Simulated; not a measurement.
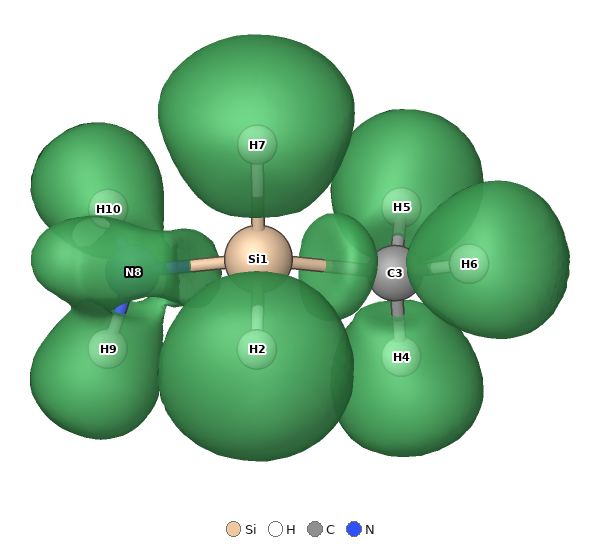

Figure 1: CH7NSi. Isosurface of the ELF at 0.8 (green), seen from one side. Only the valence region is drawn (cores and ρ < 0.01 e/Å³ removed).

Computed with an electronic-structure code, RKS B3LYP/def2-SVP.

| atom | x (Å) | y (Å) | z (Å) |
| --- | --- | --- | --- |
| Si | 0.0818 | -0.0531 | 0.3444 |
| H | -0.2724 | -0.1628 | 1.7922 |
| C | 1.9668 | -0.0620 | 0.1960 |
| H | 2.3979 | -0.9935 | 0.5992 |
| H | 2.2881 | 0.0318 | -0.8548 |
| H | 2.4032 | 0.7818 | 0.7578 |
| H | -0.4220 | 1.2428 | -0.2040 |
| N | -0.7734 | -1.3215 | -0.4831 |
| H | -0.7390 | -2.2737 | -0.1310 |
| H | -0.8342 | -1.3193 | -1.4971 |

### Describe the localisation domains.

The surface consists of one region between bonded C–Si atoms (shared pairs), five regions around hydrogen nuclei and one joined region spread over several atoms (H, N), in which their bonds and any lone pairs are merged.

Values along some short contacts:
Si–N (1.74 Å): the ELF peaks at about 0.90 between the atoms (a polar covalent bond). C–Si (1.89 Å): the ELF peaks at about 1 between the atoms: a covalent bond.

Timing: the B3LYP/def2-SVP relaxation behind this (10 atoms in its input) took 12 s of wall time on one thread of Intel Xeon 6975P-C (Granite Rapids), with a peak memory of 0.16 GiB. The host was shared with other jobs. The program was a development build.
